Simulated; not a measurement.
```xyz
17

C     1.8168    0.0855   -1.2523
C     1.2627   -0.1020    0.1513
N    -0.1706   -0.3019    0.1941
C    -0.6426   -1.5559   -0.3550
Zr   -1.6430    0.8278    0.9103
O    -0.8232    2.4062    1.5857
Cl   -3.1376    1.2698   -0.8798
Cl   -2.7446   -0.4206    2.6027
H     1.6541   -0.7963   -1.8749
H     2.8935    0.2651   -1.2105
H     1.3444    0.9398   -1.7421
H     1.7594   -0.9568    0.6332
H     1.4998    0.7786    0.7547
H    -1.7288   -1.6548   -0.2225
H    -0.4516   -1.6403   -1.4303
H    -0.1827   -2.4112    0.1561
H    -0.7059    3.2671    1.9794
```

Geometry: PBE0-D4/def2-TZVP; core potentials replace the inner electrons of Zr.

Computed with RKS PBE0-D4/def2-TZVPP.

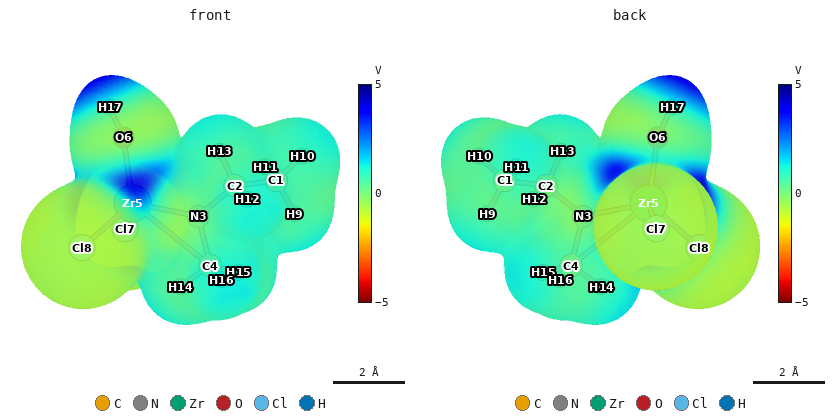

C3H9Cl2NOZr. The electrostatic potential painted on the density surface at 0.004 e/bohr³, seen from the front and from behind; the colour scale runs from red (negative) to blue (positive).

Q: Which sites attract a positive test charge, and which a negative one?

A: A positive charge is drawn to the negative regions and a negative charge to the positive ones. The most negative region (about −0.7 V, or −16 kcal/mol for a unit charge) lies over Cl7 and Cl8, the most positive (about +4.0 V, or +92 kcal/mol for a unit charge) over Zr5 and H17.

Time and hardware: the PBE0-D4/def2-TZVPP single point behind this (17 atoms in its input) took 4.4 s of wall time on one NVIDIA H100 GPU, with 4 threads of AMD EPYC 7R13. Command: `dft run in.yaml --threads 4 --pin off --events-out ev --progress --plain --max-ram 46080MiB --backend cuda --devices 0, --max-vram 37GiB`. The host and GPU were shared, and the program was a development build.
